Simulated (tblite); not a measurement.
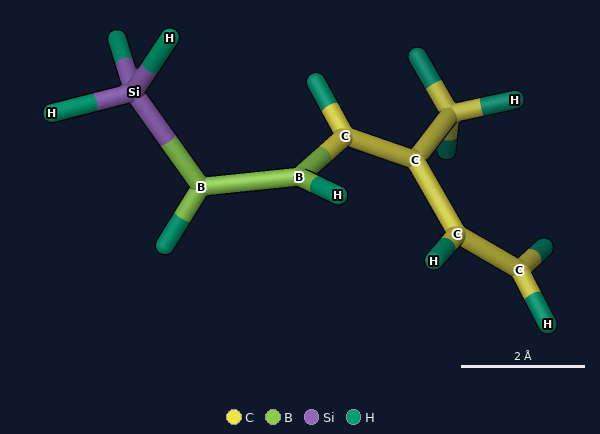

*The input geometry (stick view, seen at a tilt).*

Bond lengths as drawn: B–B 1.61 Å, B–C 1.55 Å, B–H 1.17 to 1.18 Å, B–Si 1.97 Å, C–C 1.33 to 1.50 Å, C–H 1.08 to 1.09 Å and H–Si 1.47 to 1.48 Å.

**Frequency calculation of C$_{5}$H$_{12}$B$_{2}$Si**

The run: frequency calculation of C$_{5}$H$_{12}$B$_{2}$Si. Method and program: GFN2-xTB harmonic vibrations, gas phase (tblite 0.8.0).

It belongs to a series of runs on one base structure; here: C replaced by Si.

**Input**
```
{"job": {"kind": "ir", "xc": "GFN2-xTB", "basis": "xTB"}, "charge": 0, "multiplicity": 1}
C     -3.241235     1.148135    -0.630003
C     -1.938527     1.024225    -0.392804
C     -1.282311    -0.134351     0.186839
C     -2.153531    -1.232164     0.727428
C      0.062283    -0.234029     0.197481
B      1.110035     0.773555    -0.341727
B      2.377887     0.276970    -1.197882
Si     3.948644    -0.402678    -0.222396
H     -3.948201     0.361812    -0.427073
H     -3.649385     2.048668    -1.057055
H     -1.275153     1.839323    -0.650799
H     -1.555527    -1.991967     1.225326
H     -2.871659    -0.829043     1.440076
H     -2.711272    -1.707562    -0.079637
H      0.461179    -1.165602     0.592663
H      0.979697     1.904393    -0.028174
H      2.448895     0.246385    -2.369854
H      3.803992    -1.848660     0.034640
H      5.233488    -0.262510    -0.930497
H      4.195555     0.195778     1.101019
```

The first line tells a small driver script what to run in tblite; the rest is the geometry in Å.

Machine: 1 CPU thread, shared host.

Command:
```bash
OMP_NUM_THREADS=1 python <driver script> task.json out
```

**Log**
```
mode    cm-1     km/mol
  1      14.2      0.04
  2      27.2      1.00
  3      47.3      0.57
  4      99.3      0.77
  5     107.8      3.49
  6     125.8      1.88
  7     183.0      0.91
  8     245.5     10.91
  9     273.0      2.68
 10     308.1      5.95
 11     381.6      8.69
 12     415.7     35.33
 13     433.1     21.75
 14     479.1     36.37
 15     527.8      7.91
 16     613.1     21.02
 17     636.1      5.33
 18     663.9      2.62
 19     704.0     43.19
 20     796.1     30.31
 21     807.8    167.57
 22     810.5    518.33
 23     836.4     53.93
 24     845.6    245.72
 25     857.5     41.44
 26     884.7      9.52
 27     927.0     42.43
 28     959.2      5.26
 29     994.7     18.36
 30    1005.0     22.76
 31    1025.0      4.20
 32    1053.4     16.45
 33    1090.1     13.13
 34    1202.5      4.42
 35    1290.7      1.10
 36    1340.2      6.74
 37    1398.2      5.56
 38    1418.0      2.96
 39    1482.5      3.19
 40    1491.5      6.90
 41    1606.4     29.99
 42    1660.1      7.37
 43    2160.0    360.45
 44    2176.7    484.59
 45    2190.6    253.30
 46    2529.2    110.33
 47    2607.4    118.05
 48    2990.1     40.77
 49    2996.6     27.98
 50    3016.7     29.32
 51    3037.0     33.13
 52    3061.6     24.80
 53    3106.0     21.75
 54    3127.8     46.48
```

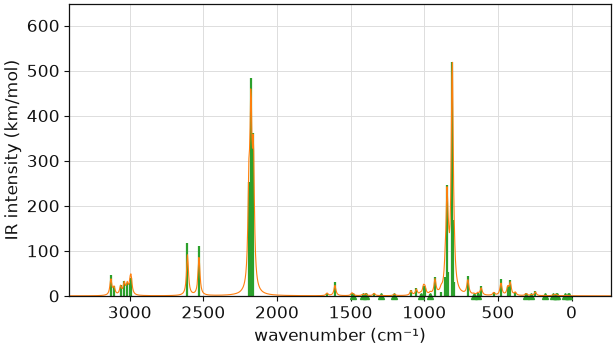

*Harmonic infrared spectrum, unscaled: sticks (degenerate modes added up, dark ones marked on the axis) with a Lorentzian envelope of 16 cm⁻¹ full width, scaled to the tallest stick.*

54 modes from 14 to 3128 cm⁻¹, none imaginary. The strongest line is at 810 cm⁻¹ (518 km/mol).

**Key numbers**

```json
{"quantity": "outcome", "value": "converged"}
{"quantity": "total energy", "value": "−569.1619 eV"}
{"quantity": "zero-point energy", "value": "93.0190 kcal/mol"}
{"quantity": "wall time", "value": "1.3 s"}
{"quantity": "peak memory", "value": "0.18 GiB"}
```

Hardware: one thread of Arm Neoverse N1. The machine was shared with other jobs.
